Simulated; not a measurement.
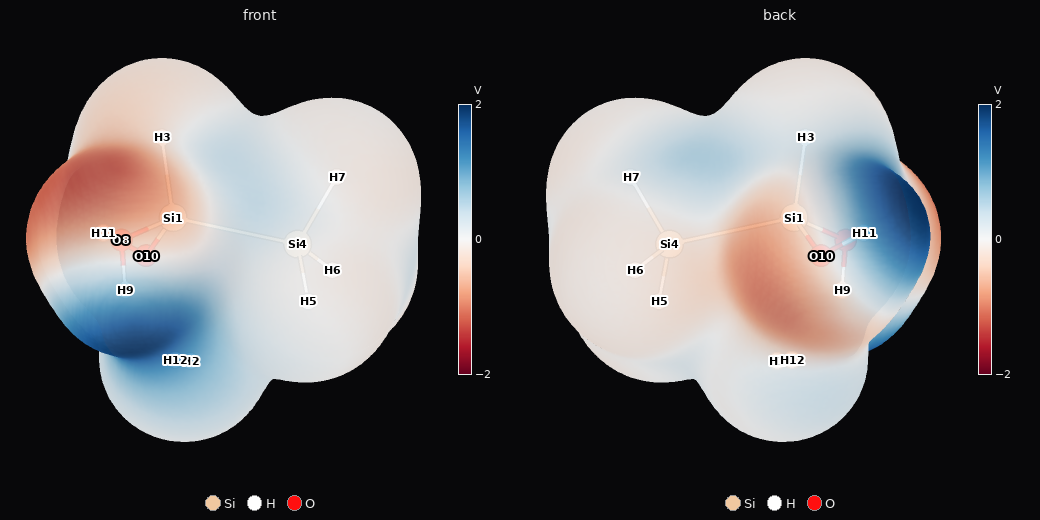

The picture shows: H6O2Si2···H2. The molecular electrostatic potential painted on the density surface at 0.001 e/bohr³, seen from the front and from behind; red is negative and blue positive.

Not at a stationary point (largest force 1.9 eV/Å).

Computed with RKS revPBE/def2-SVP.

Input

```
crystal:
  periodic: [false, false, false]
  atoms:
    - { symbol: Si, position_ang: [0.0, 0.0, 0.0] }
    - { symbol: H, position_ang: [0.0, 0.0, 1.81] }
    - { symbol: H, position_ang: [1.3768, 0.0, -0.4862] }
    - { symbol: Si, position_ang: [-1.0456, 1.8115, -0.7393] }
    - { symbol: H, position_ang: [-2.4302, 1.478, -1.0607] }
    - { symbol: H, position_ang: [-1.0215, 2.8436, 0.2931] }
    - { symbol: H, position_ang: [-0.3743, 2.3069, -1.9374] }
    - { symbol: O, position_ang: [-0.7913, -1.3709, -0.5594] }
    - { symbol: H, position_ang: [-1.2459, -1.8365, 0.2129] }
    - { symbol: O, position_ang: [1.0334, -1.5693, 0.6243] }
    - { symbol: H, position_ang: [0.4671, -2.4013, 0.5398] }
    - { symbol: H, position_ang: [0.5283, -0.8022, 1.7351] }
basis:
  gaussian: { orbitals: def2-SVP }
hamiltonian:
  xc: revpbe
relax:
  f_tol: 0.15
  max_steps: 25
  restrain:
    - { distance: [0, 9], at: 1.68, k: 30.0 }
    - { distance: [11, 1], at: 0.66, k: 30.0 }
    - { distance: [0, 1], at: 2.66, k: 30.0 }
    - { distance: [11, 9], at: 2.21, k: 30.0 }
output:
  orbitals: {}
```

Launched as:

```sh
dft run input.yaml --threads 2 --pin off --max-ram 3072MiB --backend cpu --events-out ev --progress --plain --runs-dir out
```

The fields are those of the run's last geometry, not of the input's.

Where is the surface potential most negative and most positive?

Answer. The most negative region (about −1.2 V) lies over O8, the most positive (about +1.9 V) over H9 and H11. O8 is a likely acceptor of a hydrogen bond.

Time and hardware: the revPBE/def2-SVP relaxation behind this (12 atoms in its input) needed 30 s of wall time on 2 threads of Intel Xeon Platinum 8488C (Sapphire Rapids), with a peak memory of 0.16 GiB. The host was shared with other jobs. The program was a development build.
